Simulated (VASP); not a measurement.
# Run report: Ga₂AsP, geometry relaxation (part 1 of 3)

Ga₂AsP (4 atoms in the cell), computed with Kohn-Sham DFT of a periodic cell, LDA, VASP PAW LDA potentials, recommended, no spin polarisation (VASP 6.6.1).

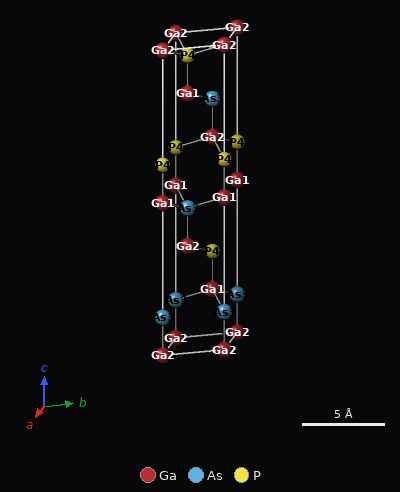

Figure 1. The starting structure (ball-and-stick view of the cell 3 times as large as that of the calculation, set on its symmetry axes, seen slightly off an axis; atoms are numbered from 1 in the order of the input). Near neighbours in the crystal (not all of them lie inside the picture): Ga has 3 As at 2.43 Å and 1 P at 2.43 Å; Ga has 1 As at 2.43 Å and 3 P at 2.43 Å; As has 4 Ga at 2.43 Å; P has 4 Ga at 2.43 Å.

## INCAR
```
PREC = Accurate
ENCUT = 300
EDIFF = 1E-6
ISMEAR = 0
SIGMA = 0.02
LREAL = F
LASPH = T
NELM = 60
ALGO = Normal
ISIF = 3
LWAVE = F
LCHARG = F
GGA = CA
IBRION = 2
NSW = 60
EDIFFG = -0.02
```

## KPOINTS
```
Automatic mesh
0
Gamma
  4 4 4
```

## POSCAR
```
Ga2AsP
1.0
    0.0000000000     -2.8004517700     -2.8004517700
   -2.8004517700      0.0000000000     -2.8004517700
    2.8004517700      2.8004517700     -5.6009035400
Ga As P
2 1 1
Direct
    0.5000000000      0.5000000000      0.5000000000
    0.0000000000      0.0000000000      0.0000000000
    0.8750000000      0.8750000000      0.3750000000
    0.3750000000      0.3750000000      0.8750000000
```

Machine: 1 thread of Intel Xeon @ 2.90GHz (Ice Lake), 64 GiB of memory available, shared host.

Run as:
```bash
cat potpaw_LDA.64/Ga_d/POTCAR potpaw_LDA.64/As/POTCAR potpaw_LDA.64/P/POTCAR > POTCAR
mpirun -np 1 vasp_std > vasp.out
```

## OSZICAR
```
N       E                     dE             d eps       ncg     rms          rms(c)
DAV:   1     0.183944979240E+03    0.18394E+03   -0.13701E+04   580   0.170E+03
DAV:   2    -0.173840156839E+01   -0.18568E+03   -0.18180E+03   620   0.358E+02
DAV:   3    -0.198335401403E+02   -0.18095E+02   -0.17809E+02   686   0.105E+02
DAV:   4    -0.203483551321E+02   -0.51481E+00   -0.51421E+00   770   0.188E+01
DAV:   5    -0.203557897748E+02   -0.74346E-02   -0.74290E-02   722   0.185E+00    0.509E+00
DAV:   6    -0.198898060668E+02    0.46598E+00   -0.88357E-01   796   0.128E+01    0.301E+00
DAV:   7    -0.198067195757E+02    0.83086E-01   -0.32617E-01   706   0.336E+00    0.110E+00
DAV:   8    -0.197998099169E+02    0.69097E-02   -0.48930E-02   690   0.314E+00    0.155E-01
DAV:   9    -0.197995086692E+02    0.30125E-03   -0.46073E-03   782   0.161E+00    0.732E-02
DAV:  10    -0.197995508137E+02   -0.42145E-04   -0.72548E-04   702   0.469E-01    0.333E-02
DAV:  11    -0.197995782426E+02   -0.27429E-04   -0.16638E-04   826   0.258E-01    0.119E-02
DAV:  12    -0.197995792398E+02   -0.99726E-06   -0.38866E-05   726   0.140E-01    0.795E-03
DAV:  13    -0.197995804131E+02   -0.11732E-05   -0.93042E-06   764   0.381E-02    0.217E-03
DAV:  14    -0.197995804191E+02   -0.60090E-08   -0.11011E-06   442   0.184E-02
   1 F= -.19799580E+02 E0= -.19799580E+02  d E =-.197996E+02
       N       E                     dE             d eps       ncg     rms          rms(c)
DAV:   1    -0.215281023180E+02   -0.17285E+01   -0.27140E+01   722   0.748E+01    0.815E+00
DAV:   2    -0.201966198598E+02    0.13315E+01   -0.49992E+00   728   0.524E+01    0.343E+00
DAV:   3    -0.199126446532E+02    0.28398E+00   -0.66626E-01   856   0.888E+00    0.107E+00
DAV:   4    -0.198698728124E+02    0.42772E-01   -0.86082E-02   694   0.281E+00    0.352E-01
DAV:   5    -0.198665050679E+02    0.33677E-02   -0.63384E-03   904   0.101E+00    0.117E-01
DAV:   6    -0.198659688961E+02    0.53617E-03   -0.10837E-03   778   0.506E-01    0.490E-02
DAV:   7    -0.198659634603E+02    0.54358E-05   -0.15219E-04   734   0.298E-01    0.283E-02
DAV:   8    -0.198659616358E+02    0.18245E-05   -0.21695E-05   778   0.147E-01    0.978E-03
DAV:   9    -0.198659619516E+02   -0.31581E-06   -0.95046E-06   708   0.325E-02
   2 F= -.19865962E+02 E0= -.19865962E+02  d E =-.663815E-01
       N       E                     dE             d eps       ncg     rms          rms(c)
DAV:   1    -0.199624017980E+02   -0.96440E-01   -0.16698E+00   728   0.211E+01    0.182E+00
DAV:   2    -0.198944871958E+02    0.67915E-01   -0.25555E-01   728   0.836E+00    0.833E-01
DAV:   3    -0.198750739344E+02    0.19413E-01   -0.36666E-02   784   0.296E+00    0.168E-01
DAV:   4    -0.198735450075E+02    0.15289E-02   -0.75528E-03   700   0.108E+00    0.712E-02
DAV:   5    -0.198734035965E+02    0.14141E-03   -0.52916E-04   898   0.381E-01    0.262E-02
DAV:   6    -0.198733600758E+02    0.43521E-04   -0.13093E-04   806   0.204E-01    0.676E-03
DAV:   7    -0.198733591162E+02    0.95962E-06   -0.41683E-05   738   0.116E-01    0.382E-03
DAV:   8    -0.198733591916E+02   -0.75377E-07   -0.37278E-06   544   0.453E-02
   3 F= -.19873359E+02 E0= -.19873359E+02  d E =-.737788E-01
       N       E                     dE             d eps       ncg     rms          rms(c)
DAV:   1    -0.198784711022E+02   -0.51120E-02   -0.29575E+00   680   0.127E+01    0.498E-01
DAV:   2    -0.198842547893E+02   -0.57837E-02   -0.10983E-01   838   0.371E+00    0.199E-01
DAV:   3    -0.198834652141E+02    0.78958E-03   -0.50966E-03   800   0.703E-01    0.785E-02
DAV:   4    -0.198832416426E+02    0.22357E-03   -0.58047E-04   748   0.380E-01    0.223E-02
DAV:   5    -0.198832410781E+02    0.56450E-06   -0.21897E-04   774   0.151E-01    0.149E-02
DAV:   6    -0.198832389521E+02    0.21260E-05   -0.10003E-05   770   0.864E-02    0.959E-03
DAV:   7    -0.198832386596E+02    0.29248E-06   -0.40691E-06   666   0.175E-02
   4 F= -.19883239E+02 E0= -.19883239E+02  d E =-.987947E-02
       N       E                     dE             d eps       ncg     rms          rms(c)
DAV:   1    -0.198835899319E+02   -0.35098E-03   -0.41158E-01   674   0.464E+00    0.181E-01
DAV:   2    -0.198841839459E+02   -0.59401E-03   -0.12261E-02   814   0.118E+00    0.777E-02
DAV:   3    -0.198840454150E+02    0.13853E-03   -0.61412E-04   836   0.297E-01    0.284E-02
DAV:   4    -0.198840216286E+02    0.23786E-04   -0.11603E-04   778   0.122E-01    0.972E-03
DAV:   5    -0.198840201835E+02    0.14451E-05   -0.16307E-05   814   0.410E-02    0.526E-03
DAV:   6    -0.198840199182E+02    0.26537E-06   -0.90336E-07   442   0.164E-02
   5 F= -.19884020E+02 E0= -.19884020E+02  d E =-.106607E-01
       N       E                     dE             d eps       ncg     rms          rms(c)
DAV:   1    -0.198844211892E+02   -0.40101E-03   -0.24838E-02   628   0.127E+00    0.116E-01
DAV:   2    -0.198843513273E+02    0.69862E-04   -0.21017E-03   728   0.544E-01    0.533E-02
DAV:   3    -0.198842771102E+02    0.74217E-04   -0.20201E-04   870   0.149E-01    0.219E-02
DAV:   4    -0.198842668591E+02    0.10251E-04   -0.41992E-05   690   0.713E-02    0.580E-03
DAV:   5    -0.198842667311E+02    0.12805E-06   -0.73961E-06   662   0.306E-02
   6 F= -.19884267E+02 E0= -.19884267E+02  d E =-.246813E-03
       N       E                     dE             d eps       ncg     rms          rms(c)
DAV:   1    -0.198842668903E+02   -0.31134E-07   -0.80842E-06   674   0.276E-02    0.271E-03
DAV:   2    -0.198842668852E+02    0.50550E-08   -0.77106E-07   394   0.128E-02
   7 F= -.19884267E+02 E0= -.19884267E+02  d E =-.246967E-03
       N       E                     dE             d eps       ncg     rms          rms(c)
DAV:   1    -0.198843864868E+02   -0.11960E-03   -0.51744E-03   584   0.550E-01    0.596E-02
DAV:   2    -0.198843432954E+02    0.43191E-04   -0.43847E-04   724   0.268E-01    0.323E-02
DAV:   3    -0.198843121978E+02    0.31098E-04   -0.76787E-05   882   0.938E-02    0.934E-03
DAV:   4    -0.198843116414E+02    0.55638E-06   -0.14854E-05   650   0.330E-02    0.378E-03
DAV:   5    -0.198843114767E+02    0.16475E-06   -0.12684E-06   390   0.140E-02
   8 F= -.19884311E+02 E0= -.19884311E+02  d E =-.445915E-04
```

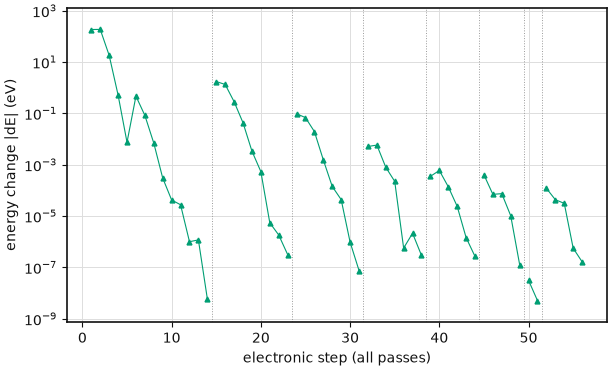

Figure 2. Convergence of the self-consistent field: energy change |dE| against the electronic step. Each stretch between dotted lines is the SCF of one geometry step of a relaxation. The 8 ionic steps take 2 to 14 electronic steps each. The density is held fixed in the first few steps, and dE rises again when its update begins.

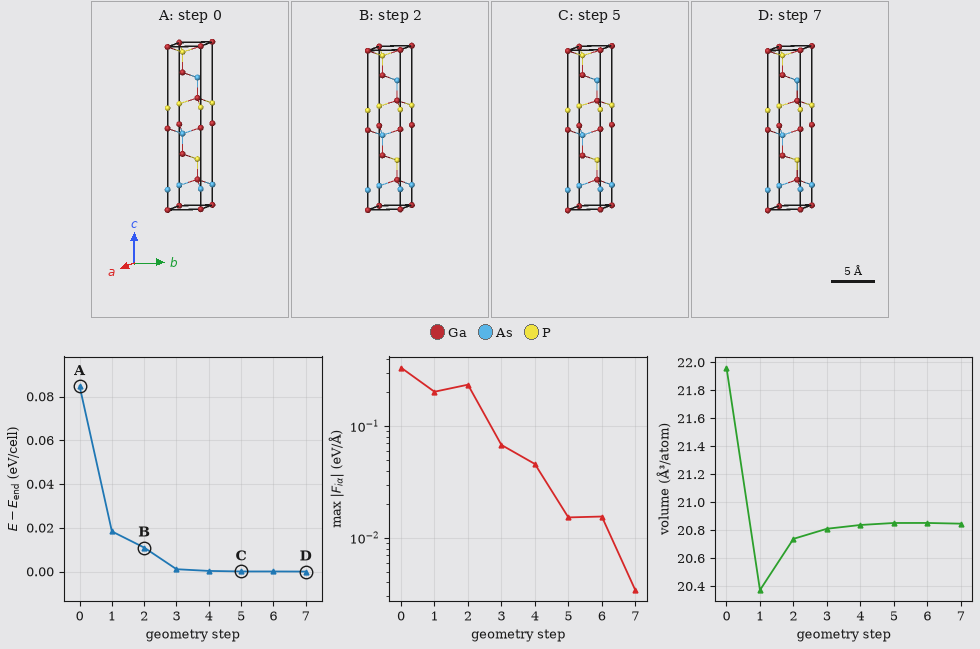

Figure 3. Frames of the relaxation (ball-and-stick view of the cell 3 times as large as that of the calculation, set on its symmetry axes, seen slightly off an axis) above the curves, on which the letters mark them (steps are counted from 0).

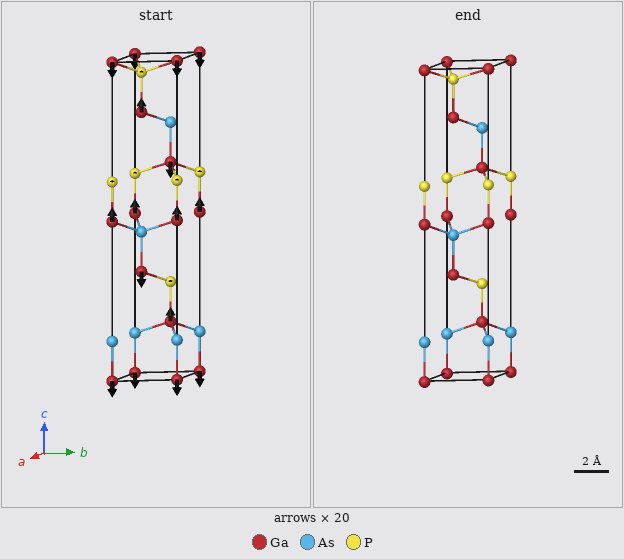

Figure 4. Before (left) and after (right) the relaxation, at one scale (ball-and-stick view of the cell 3 times as large as that of the calculation, set on its symmetry axes, seen slightly off an axis). The black arrows give the displacements (without the part carried along by the change of the cell), magnified 20 times. The atom that moves furthest relative to the cell is Ga2 (0.050 Å). Largest moves by element: Ga 0.050 Å, P 0.006 Å. As stays in place. The volume changes by −5.1 %, with a = b 3.960 → 3.904 Å (−1.4 %), c 19.402 → 18.956 Å (−2.3 %). Among the contacts that change: Ga1–P4 2.425 → 2.331 Å, Ga2–P4 2.425 → 2.370 Å, Ga1–As3 2.425 → 2.403 Å, Ga2–As3 2.425 → 2.419 Å. The space group stays R3m (No. 160). Over 7 geometry steps the energy falls by 84.7 meV per cell of the calculation. The largest force component goes from 0.33 to 0.0034 eV/Å. (Atoms are counted from 1 in the order of the input.)

## Parts of OUTCAR
```
PREC = Accurate
   ENCUT = 300
   EDIFF = 1E-6
   ISMEAR = 0
   LREAL = F
   LASPH = T
   NELM = 60
   ISIF = 3
   GGA = CA
   IBRION = 2
   NSW = 60
   EDIFFG = -0.02

 ion  position               nearest neighbor table
   1  0.500  0.500  0.500-   3 2.43   4 2.43   3 2.43   3 2.43
   2  0.000  0.000  0.000-   3 2.43   4 2.43   4 2.43   4 2.43
   3  0.875  0.875  0.375-   1 2.43   1 2.43   1 2.43   2 2.43
   4  0.375  0.375  0.875-   2 2.43   2 2.43   1 2.43   2 2.43

  LATTYP: Found a trigonal (rhomboedric) cell.
 ALAT       =     6.8596778858
 COS(alpha) =     0.8333333333

  Lattice vectors:

 A1 = (   2.8004517700,   5.6009035400,  -2.8004517700)
 A2 = (   5.6009035400,   2.8004517700,  -2.8004517700)
 A3 = (   2.8004517700,   2.8004517700,  -5.6009035400)

Analysis of symmetry for initial positions (statically):
=====================================================================
 Subroutine PRICEL returns:
 Original cell was already a primitive cell.

 Routine SETGRP: Setting up the symmetry group for a
 trigonal (rhombohedral) supercell.

 Subroutine GETGRP returns: Found  6 space group operations
 (whereof  6 operations were pure point group operations)
 out of a pool of 12 trial point group operations.

The static configuration has the point symmetry C_3v.

Analysis of symmetry for dynamics (positions and initial velocities):
=====================================================================
 Subroutine PRICEL returns:
 Original cell was already a primitive cell.

 Routine SETGRP: Setting up the symmetry group for a
 trigonal (rhombohedral) supercell.

 Subroutine GETGRP returns: Found  6 space group operations
 (whereof  6 operations were pure point group operations)
 out of a pool of 12 trial point group operations.

The dynamic configuration has the point symmetry C_3v.

 Subroutine INISYM returns: Found  6 space group operations
 (whereof  6 operations are pure point group operations),
 and found     1 'primitive' translations

----------------------------------------------------------------------------------------

                                     Primitive cell

  volume of cell :      87.8505

  direct lattice vectors                    reciprocal lattice vectors
     0.000000000 -2.800451770 -2.800451770     0.089271311 -0.267813932 -0.089271311
    -2.800451770  0.000000000 -2.800451770    -0.267813932  0.089271311 -0.089271311
     2.800451770  2.800451770 -5.600903540     0.089271311  0.089271311 -0.089271311

  length of vectors
     3.960436874  3.960436874  6.859677886     0.296079442  0.296079442  0.154622446

  position of ions in fractional coordinates (direct lattice)
     0.500000000  0.500000000  0.500000000
     0.000000000  0.000000000  0.000000000
     0.875000000  0.875000000  0.375000000
     0.375000000  0.375000000  0.875000000

  ion indices of the primitive-cell ions
   primitive index   ion index
                 1           1
                 2           2
                 3           3
                 4           4

----------------------------------------------------------------------------------------

 KPOINTS: Automatic mesh

Automatic generation of k-mesh.
 Grid dimensions read from file:
 generate k-points for:    4    4    4

 Generating k-lattice:

  Cartesian coordinates                     Fractional coordinates (reciprocal lattice)
     0.022317828 -0.066953483 -0.022317828     0.250000000  0.000000000 -0.000000000
    -0.066953483  0.022317828 -0.022317828     0.000000000  0.250000000 -0.000000000
     0.022317828  0.022317828 -0.022317828     0.000000000  0.000000000  0.250000000

  Length of vectors
     0.074019861  0.074019861  0.038655611

  Shift w.r.t. Gamma in fractional coordinates (k-lattice)
     0.000000000  0.000000000  0.000000000

 Subroutine IBZKPT returns following result:
 ===========================================

 Found     13 irreducible k-points:

 Following reciprocal coordinates:
            Coordinates               Weight
  0.000000  0.000000  0.000000      1.000000
  0.250000  0.000000  0.000000      6.000000
  0.500000  0.000000  0.000000      3.000000
  0.250000  0.250000  0.000000      6.000000
  0.500000  0.250000 -0.000000     12.000000
 -0.250000  0.250000  0.000000      6.000000
  0.500000  0.500000  0.000000      3.000000
  0.000000  0.000000  0.250000      2.000000
  0.500000  0.000000  0.250000      6.000000
 -0.250000  0.000000  0.250000      6.000000
 -0.250000  0.500000  0.250000      6.000000
 -0.250000 -0.250000  0.250000      6.000000
  0.000000  0.000000  0.500000      1.000000
```

The LDA cell relaxation behind this (4 atoms in its input) needed 62 s (wall time) on one MPI rank of Intel Xeon Platinum 8375C (Ice Lake). The machine was shared, so the time is rough.
